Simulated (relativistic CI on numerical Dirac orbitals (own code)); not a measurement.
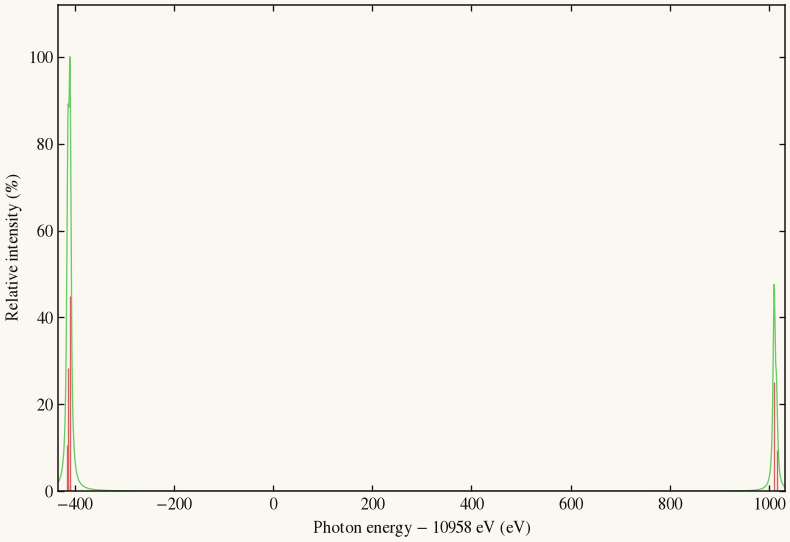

L₂,₃ X-ray absorption of Re⁷⁺, [Xe] 4f¹⁴, in a field of Oh symmetry with 10Dq = 35,600 cm⁻¹. Sticks are the strongest transitions, on a scale of their own. Multiplet model: relativistic Dirac–Coulomb–Breit theory, one configuration a step, Slater integrals scaled by 0.9, 300 K, Voigt broadening (Lorentzian 5 eV, Gaussian 1 eV full widths), computed with a radial Dirac CI code.

What does the spectrum show?

The main maxima lie at 10545.5 eV (89), 10548.6 eV (100) and 11968.5 eV (48), heights in % of the largest; the centroid is at 10958.2 eV. The lower edge holds 0.71 of the intensity (branching ratio, edges parted at 11259 eV), and the core spin-orbit splitting of the orbitals is 1450 eV. The ground state has S = 0.00.

Limits of the model: free-ion energies, so absolute edge positions are off by a few eV from solids.
